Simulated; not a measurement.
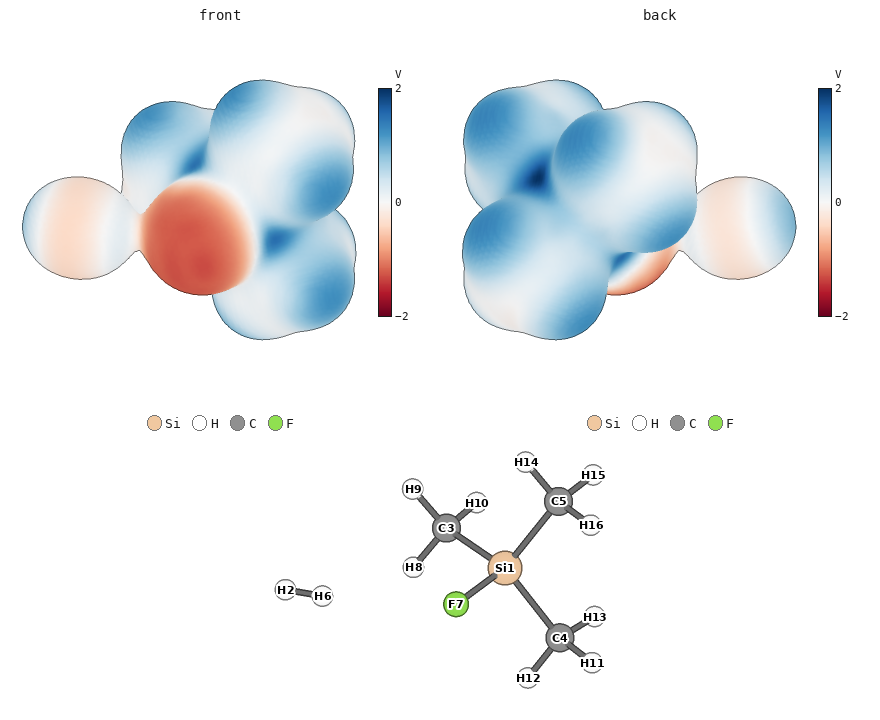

Figure 1: C3H9FSi···H2. The molecular electrostatic potential painted on the density surface at 0.004 e/bohr³, seen from the front and from behind; red is negative and blue positive. The bare structure is drawn below in the same view.

The product side of a reaction path; geometry: PBE0-D4/def2-TZVP; a saddle point, not a minimum.

Computed with RKS PBE0-D4/def2-TZVPP.

```xyz
16

Si   -0.2226    0.2341   -0.0521
H     3.9907    0.3098    0.7702
C     0.6186   -1.4122    0.1531
C    -0.9352    0.4343   -1.7589
C    -1.5037    0.5210    1.2660
H     3.3427    0.6544    0.6305
F     0.9084    1.3731    0.1278
H     1.4037   -1.5483   -0.5947
H     1.0766   -1.4991    1.1415
H    -0.0981   -2.2307    0.0413
H    -1.3806    1.4242   -1.8848
H    -0.1642    0.3108   -2.5234
H    -1.7141   -0.3105   -1.9441
H    -1.0638    0.4482    2.2637
H    -2.3043   -0.2206    1.1971
H    -1.9543    1.5116    1.1667
```

Question: Describe the electrostatic potential map.

Answer: The most negative region (about −1.3 V) lies over F7, the most positive (about +1.7 V) over Si1.

Cost: the PBE0-D4/def2-TZVPP run behind this (16 atoms in its input) took 2.5 s (wall time) on 8 threads of Arm Neoverse V1. Command: `dft run in.yaml --threads 8 --pin off --events-out ev --progress --plain --max-ram 19148MiB`. The host was shared, so the time is rough. The program was a development build.
